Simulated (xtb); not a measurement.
Run report: AsH2, geometry relaxation (part 4 of 4)

Continued. System: AsH2, multiplicity 2. Method: GFN1-xTB (xtb 6.7.1). 

Geometry of the input (Å):
```
As -0.5736  0.3268  -0.2687
H  0.6883  0.7610  0.4002
H  -0.1225  -1.1059  -0.0665
```

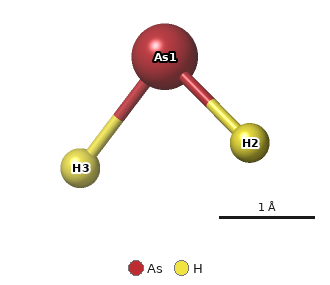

*The geometry at step 20 of the log (ball-and-stick view, seen at a tilt; atoms are numbered from 1 in the order of the input).*

## Trajectory as extended XYZ, continued
```
3
Properties=species:S:1:pos:R:3 step=7 energy=-91.95229
As   -0.5729    0.3210   -0.2685
H     0.6907    0.7642    0.4015
H    -0.1255   -1.1032   -0.0680
3
Properties=species:S:1:pos:R:3 step=8 energy=-91.95270
As   -0.5727    0.3192   -0.2684
H     0.6914    0.7652    0.4019
H    -0.1264   -1.1026   -0.0685
3
Properties=species:S:1:pos:R:3 step=9 energy=-91.95301
As   -0.5724    0.3173   -0.2683
H     0.6922    0.7666    0.4023
H    -0.1275   -1.1020   -0.0690
3
Properties=species:S:1:pos:R:3 step=10 energy=-91.95318
As   -0.5719    0.3153   -0.2681
H     0.6930    0.7682    0.4028
H    -0.1288   -1.1017   -0.0697
3
Properties=species:S:1:pos:R:3 step=11 energy=-91.95323
As   -0.5713    0.3135   -0.2678
H     0.6938    0.7702    0.4033
H    -0.1303   -1.1017   -0.0705
3
Properties=species:S:1:pos:R:3 step=12 energy=-91.95324
As   -0.5713    0.3135   -0.2678
H     0.6938    0.7702    0.4033
H    -0.1303   -1.1018   -0.0705
3
Properties=species:S:1:pos:R:3 step=13 energy=-91.95326
As   -0.5713    0.3136   -0.2678
H     0.6938    0.7702    0.4033
H    -0.1303   -1.1019   -0.0705
3
Properties=species:S:1:pos:R:3 step=14 energy=-91.95330
As   -0.5712    0.3137   -0.2678
H     0.6938    0.7703    0.4033
H    -0.1303   -1.1021   -0.0705
3
Properties=species:S:1:pos:R:3 step=15 energy=-91.95334
As   -0.5712    0.3139   -0.2678
H     0.6938    0.7704    0.4033
H    -0.1303   -1.1023   -0.0705
3
Properties=species:S:1:pos:R:3 step=16 energy=-91.95339
As   -0.5711    0.3140   -0.2677
H     0.6937    0.7705    0.4032
H    -0.1303   -1.1026   -0.0705
3
Properties=species:S:1:pos:R:3 step=17 energy=-91.95344
As   -0.5710    0.3142   -0.2677
H     0.6937    0.7706    0.4032
H    -0.1304   -1.1029   -0.0705
3
Properties=species:S:1:pos:R:3 step=18 energy=-91.95351
As   -0.5709    0.3145   -0.2676
H     0.6936    0.7708    0.4032
H    -0.1304   -1.1033   -0.0706
3
Properties=species:S:1:pos:R:3 step=19 energy=-91.95358
As   -0.5708    0.3148   -0.2676
H     0.6935    0.7710    0.4032
H    -0.1305   -1.1038   -0.0706
3
Properties=species:S:1:pos:R:3 step=20 energy=-91.95365
As   -0.5707    0.3151   -0.2675
H     0.6935    0.7713    0.4031
H    -0.1305   -1.1045   -0.0707
3
Properties=species:S:1:pos:R:3 step=21 energy=-91.95371
As   -0.5705    0.3154   -0.2674
H     0.6934    0.7715    0.4031
H    -0.1306   -1.1051   -0.0707
3
Properties=species:S:1:pos:R:3 step=22 energy=-91.95376
As   -0.5703    0.3157   -0.2673
H     0.6933    0.7719    0.4031
H    -0.1308   -1.1057   -0.0708
3
Properties=species:S:1:pos:R:3 step=23 energy=-91.95380
As   -0.5702    0.3160   -0.2672
H     0.6933    0.7722    0.4031
H    -0.1309   -1.1063   -0.0709
3
Properties=species:S:1:pos:R:3 step=24 energy=-91.95384
As   -0.5699    0.3161   -0.2671
H     0.6933    0.7726    0.4031
H    -0.1311   -1.1069   -0.0710
3
Properties=species:S:1:pos:R:3 step=25 energy=-91.95388
As   -0.5697    0.3163   -0.2670
H     0.6933    0.7731    0.4031
H    -0.1313   -1.1075   -0.0711
3
Properties=species:S:1:pos:R:3 step=26 energy=-91.95392
As   -0.5695    0.3164   -0.2668
H     0.6933    0.7736    0.4031
H    -0.1316   -1.1081   -0.0713
3
Properties=species:S:1:pos:R:3 step=27 energy=-91.95395
As   -0.5692    0.3164   -0.2667
H     0.6934    0.7742    0.4032
H    -0.1319   -1.1087   -0.0715
3
Properties=species:S:1:pos:R:3 step=28 energy=-91.95400
As   -0.5689    0.3163   -0.2665
H     0.6935    0.7749    0.4032
H    -0.1323   -1.1093   -0.0717
3
Properties=species:S:1:pos:R:3 step=29 energy=-91.95404
As   -0.5686    0.3160   -0.2664
H     0.6936    0.7757    0.4033
H    -0.1328   -1.1099   -0.0720
3
Properties=species:S:1:pos:R:3 step=30 energy=-91.95409
As   -0.5683    0.3157   -0.2662
H     0.6939    0.7766    0.4035
H    -0.1333   -1.1104   -0.0723
3
Properties=species:S:1:pos:R:3 step=31 energy=-91.95413
As   -0.5679    0.3152   -0.2660
H     0.6942    0.7776    0.4036
H    -0.1340   -1.1109   -0.0726
3
Properties=species:S:1:pos:R:3 step=32 energy=-91.95415
As   -0.5675    0.3145   -0.2658
H     0.6945    0.7787    0.4038
H    -0.1347   -1.1113   -0.0730
```

## Summary

- outcome: converged
- electrons treated: 7
- total energy: −3.379253 hartree
- dispersion energy: −0.000327 hartree
- basis functions: 14
- dipole moment: 0.26 D
- hardware: 1 thread of Intel Xeon (Granite Rapids), 64 GiB of memory available, shared host
- peak memory: 0.071 GiB

Also noted for this run: no spin polarisation: high-spin states lie too high.

Run time: the xtb run behind this (3 atoms in its input) took 0.04 s on one thread of Intel Xeon 6975P-C (Granite Rapids). Command: `xtb coord --opt tight --gfn 1 --input detailed.inp | tee out.txt`. The machine was shared, so the time is rough.
